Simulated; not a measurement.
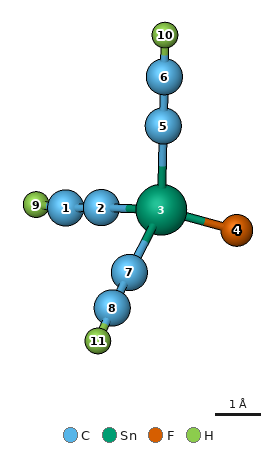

C₆H₃FSn (coarse preliminary run), before the relaxation. Style: ball-and-stick. Shown from a free direction.

The start comes from a force field.

Method: RKS PBE-D4/def2-SVP.

Input file:
```yaml
crystal:
  periodic: [false, false, false]
  atoms:
    - {symbol: C, position_ang: [-0.971200, 0.513100, 2.918000]}
    - {symbol: C, position_ang: [-0.885400, 0.290300, 1.737700]}
    - {symbol: Sn, position_ang: [-0.674200, -0.165000, -0.302400]}
    - {symbol: F, position_ang: [-2.293700, -0.592500, -1.068800]}
    - {symbol: C, position_ang: [0.178600, 1.475800, -1.300500]}
    - {symbol: C, position_ang: [0.648000, 2.448800, -1.856500]}
    - {symbol: C, position_ang: [0.674300, -1.801300, -0.477800]}
    - {symbol: C, position_ang: [1.428800, -2.729000, -0.599400]}
    - {symbol: H, position_ang: [-1.136700, 0.807600, 3.973600]}
    - {symbol: H, position_ang: [1.064500, 3.268500, -2.334200]}
    - {symbol: H, position_ang: [2.032400, -3.573400, -0.669100]}
basis:
  gaussian: {orbitals: def2-SVP}
hamiltonian: {xc: pbe, dispersion: d4}
relax: {f_tol: 0.03, max_steps: 200}
```

Run as
```bash
dft run in.yaml --threads 4 --pin off --events-out ev --progress --plain --max-ram 11315MiB
```

Question: What does the optimiser find from here?

Answer: After 3 geometry steps the energy has fallen by 0.400 eV. Largest force component: 3.8 eV/Å at the start, 0.0032 eV/Å at the end. The atom that moves furthest after the best rigid fit is Sn3 (0.17 Å). Largest moves by element: Sn 0.17 Å, H 0.14 Å, C 0.10 Å, F 0.07 Å. Some distances before and after: Sn3–F4 1.842 → 1.952 Å, Sn3–C7 2.128 → 2.080 Å, C6–H10 1.036 → 1.083 Å, C1–H9 1.108 → 1.083 Å. Among the angles between lasting bonds that change: C2–C1–H9 173.4° → 179.9°, C2–Sn3–F4 111.5° → 106.7°, C7–C8–H11 175.9° → 179.9°. The run took 17 s on 4 threads of Intel Xeon @ 2.50GHz, on a shared host.

The structure at the end:

```xyz
11

C    -1.0553    0.5562    2.9518
C    -0.8570    0.2977    1.7684
Sn   -0.5165   -0.1397   -0.2364
F    -2.2501   -0.5824   -1.0179
C     0.2076    1.5065   -1.2813
C     0.6330    2.4808   -1.8947
C     0.6920   -1.8155   -0.4756
C     1.4036   -2.8058   -0.6152
H    -1.2312    0.7852    3.9957
H     1.0085    3.3403   -2.4363
H     2.0307   -3.6803   -0.7378
```

The end point in the same view:

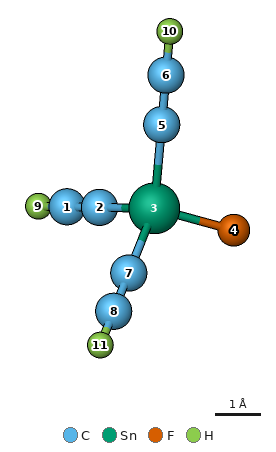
